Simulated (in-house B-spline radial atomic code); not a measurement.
The plutonium ion Pu⁹⁰⁺; electrons: [He] 2s2. All numbers are computed, not measured: scalar-relativistic (spin-free one-electron X2C) PBE0, spin-polarised, spherical fractional occupations, Fermi nucleus, basis-set limit (an in-house B-spline radial code). Radial functions and radii carry no picture-change correction.

Wanted: the radial probability densities P² of 1s and 2s.

1s: outer maximum at 0.00671 bohr, ⟨r⟩ = 0.0122 bohr, 0 nodes, eigenvalue −134.8 keV; 2s: outer maximum at 0.0454 bohr, ⟨r⟩ = 0.0525 bohr, 1 node, eigenvalue −34.08 keV.

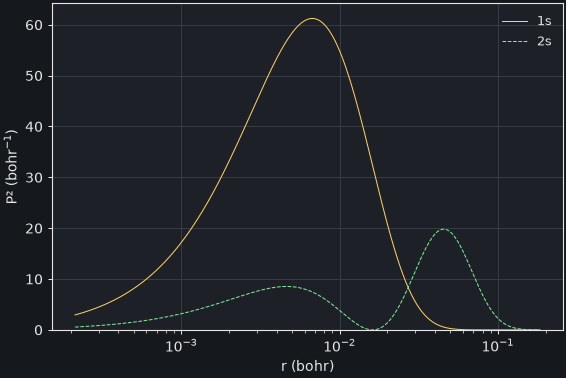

Timing: the run behind this needed 0.3 s on one thread (processor not recorded).
